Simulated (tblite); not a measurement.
C$_{7}$H$_{13}$NOSi: frequency calculation

- system: C$_{7}$H$_{13}$NOSi
- method: GFN2-xTB harmonic vibrations, gas phase (tblite 0.8.0)

It belongs to a series of runs on one base structure; here: H on Si replaced by OiPr.

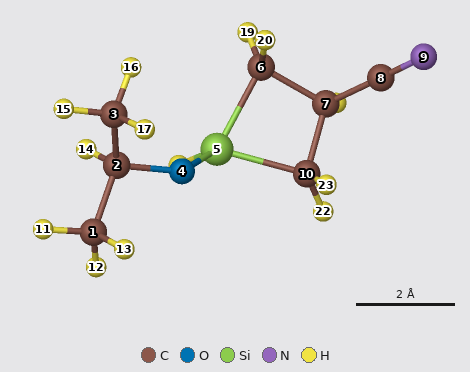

*The input geometry (ball-and-stick view, seen at a tilt; atoms are numbered from 1 in the order of the input).*

Bond lengths as drawn: C–C 1.43 to 1.55 Å, C–H 1.09 to 1.10 Å, C–N 1.15 Å, C–O 1.41 Å, C–Si 1.90 to 1.91 Å, H–Si 1.46 Å and O–Si 1.61 Å.

The input
```
{"job": {"kind": "ir", "xc": "GFN2-xTB", "basis": "xTB"}, "charge": 0, "multiplicity": 1}
C     -3.157085    -0.709759     0.036818
C     -2.048787     0.280660    -0.301317
C     -2.173381     1.571406     0.499903
O     -0.809890    -0.324288    -0.002558
Si     0.525859    -0.496751    -0.876198
C      1.968483     0.755272    -0.764404
C      2.902295    -0.384004    -0.284246
C      3.734391     0.000303     0.817397
N      4.365664     0.324867     1.715843
C      1.852026    -1.458391     0.083594
H     -4.128560    -0.273283    -0.177049
H     -3.035404    -1.614671    -0.552948
H     -3.107446    -0.972692     1.090155
H     -2.082415     0.511662    -1.374217
H     -3.122797     2.054997     0.288373
H     -1.363562     2.248902     0.241194
H     -2.114523     1.350048     1.562353
H      0.261060    -0.922036    -2.252780
H      2.333817     1.261244    -1.654612
H      1.847949     1.507790     0.014745
H      3.536885    -0.732050    -1.102846
H      2.126318    -2.456128    -0.244511
H      1.684351    -1.496113     1.157955
```

The first line tells a small driver script what to run in tblite; the rest is the geometry in Å.

Machine: 1 CPU thread, shared host.

Run as:
```bash
OMP_NUM_THREADS=1 python <driver script> task.json out
```

Log
```
mode    cm-1     km/mol
  1     -22.5      1.02
  2      29.2      1.60
  3      45.5      1.43
  4     107.7      2.12
  5     158.6      7.26
  6     172.3      3.85
  7     181.1      0.21
  8     205.5      1.98
  9     225.3      1.48
 10     241.1      1.12
 11     325.5      5.81
 12     399.1     10.79
 13     411.4      1.61
 14     465.1      1.19
 15     532.9      1.68
 16     544.4      9.80
 17     567.5     78.16
 18     683.6     68.27
 19     704.6    102.34
 20     709.7     46.66
 21     747.4     68.17
 22     765.7     55.63
 23     837.3     78.28
 24     882.7     12.06
 25     926.9     16.17
 26     939.9      1.37
 27     968.8      0.43
 28    1016.4      0.35
 29    1054.5      1.47
 30    1062.1     31.42
 31    1084.5    140.71
 32    1121.2     27.29
 33    1147.1     10.85
 34    1159.2    245.44
 35    1173.0    123.12
 36    1191.1     10.57
 37    1194.9     28.16
 38    1222.4      0.30
 39    1292.0      1.52
 40    1322.2     16.16
 41    1328.0     17.44
 42    1391.7     15.00
 43    1403.5      8.58
 44    1466.0      5.47
 45    1470.5      1.66
 46    1472.5      1.66
 47    1480.1      4.76
 48    1485.0      0.62
 49    1496.3      4.49
 50    2244.3    332.34
 51    2398.6    240.88
 52    2881.4     67.44
 53    2950.7     21.25
 54    2993.8     26.43
 55    3013.5     28.19
 56    3017.3     45.86
 57    3033.9     36.29
 58    3041.8     18.18
 59    3044.6      7.26
 60    3045.9      8.70
 61    3048.8     13.41
 62    3050.1     37.23
 63    3051.4     57.60
```

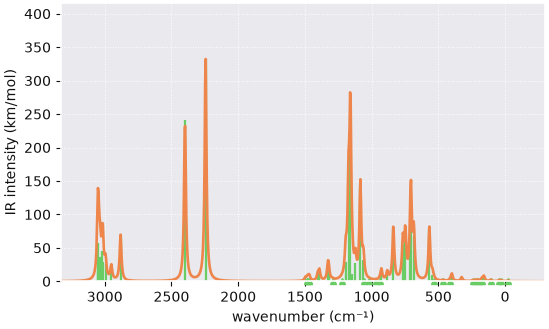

*Harmonic infrared spectrum, unscaled: sticks (degenerate modes added up, dark ones marked on the axis) with a Lorentzian envelope of 16 cm⁻¹ full width, scaled to the tallest stick; imaginary modes are drawn at negative wavenumbers.*

63 modes from 22i to 3051 cm⁻¹, 1 imaginary beyond 8i (22i cm⁻¹): not a clean minimum; so soft a mode can be a shallow saddle, an incomplete relaxation or noise of the force constants. The strongest line is at 2244 cm⁻¹ (332 km/mol).

Results in brief

```json
{"quantity": "outcome", "value": "converged"}
{"quantity": "total energy", "value": "−825.2798 eV"}
{"quantity": "zero-point energy", "value": "116.6940 kcal/mol"}
{"quantity": "wall time", "value": "2.1 s"}
{"quantity": "peak memory", "value": "0.18 GiB"}
```

Hardware used: one thread of Arm Neoverse N1. The machine was shared with other jobs.
